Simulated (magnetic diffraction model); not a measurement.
# Neutron lines of NiH₁₂TeO₉ and the arrangement of its moments

Magnetic parts of calculated neutron powder patterns of NiH₁₂TeO₉, trigonal, space group R3 (No. 146), with a = 8.702 Å and c = 9.314 Å (a hypothetical crystal), at 1.909 Å, for three assumed arrangements with the propagation vector (½, ½, 0) and 1.65 μ_B on Ni. Nuclear parts are left out, and so are lines whose whole intensity is under 0.2 % of the strongest nuclear line.

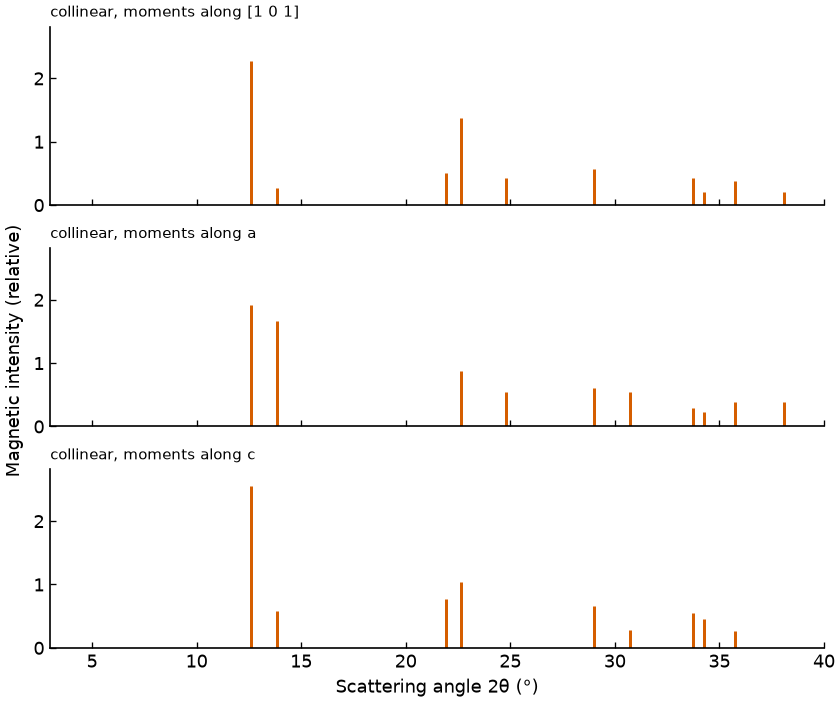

Neutrons see only the part of a moment that stands across the scattering vector. Among the plotted lines ½ −½ 1 at 13.8° differs most: 1.67 for “collinear, moments along a” and 0.27 for “collinear, moments along [1 0 1]”. The relative strengths of the magnetic lines are therefore a guide to how the moments point.
